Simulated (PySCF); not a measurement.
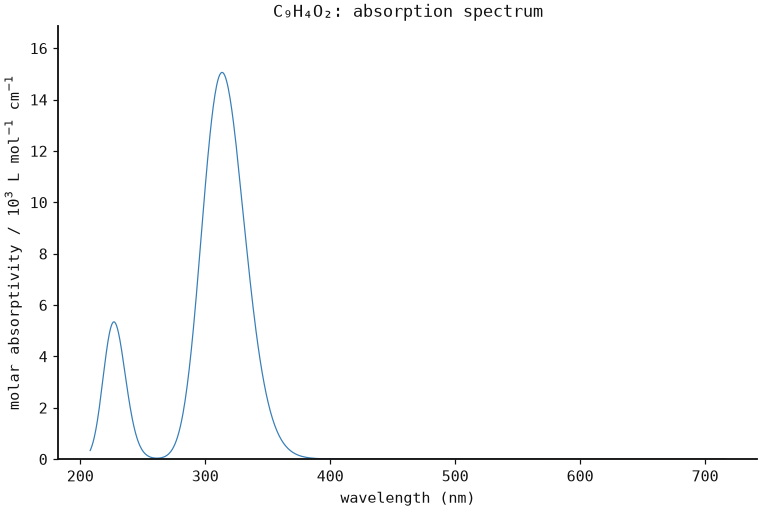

Computed absorption of C₉H₄O₂, SMILES CC#CC#Cc1cc(=O)c1=O. Vertical TDDFT excitations, CAM-B3LYP/def2-SVPD, PySCF 2.14.0, at a PBE0-D3(BJ)/def2-SVP geometry (no frequency check), gas phase. The lowest 6 singlet states are shown; each is broadened by a Gaussian of 1/e half-width 0.30 eV.

Does any vertical transition fall in the visible?

Answer. 1 singlet level lies below 3.1 eV (beyond 400 nm), with f below 0.001, so absorption there is weak.

Which of the computed transitions is the brightest, and what character does the calculation give it?

Answer. S4 at 3.96 eV (313 nm), f = 0.279, mainly HOMO−1 → LUMO (74 %).

List the transitions behind the spectrum.

Answer.
```tsv
state	E (eV)	λ (nm)	f	main character
S1	2.93	423	0.000	HOMO → LUMO (94 %)
S2	3.61	343	0.000	HOMO → LUMO+1 (73 %)
S3	3.87	320	0.000	HOMO−2 → LUMO (85 %)
S4	3.96	313	0.279	HOMO−1 → LUMO (74 %)
S5	4.69	264	0.000	HOMO−1 → LUMO+2 (94 %)
S6	5.46	227	0.099	HOMO−1 → LUMO+1 (82 %)
```

Known limits of this run: core orbitals are frozen in the response.

Time and hardware: the TDDFT CAM-B3LYP/def2-SVPD run behind this (15 atoms in its input) took 4.6 min (wall time) on one thread of Intel Xeon at 2.5 GHz, with a peak memory of 1.3 GiB. The host was shared with other jobs, which can slow a run.
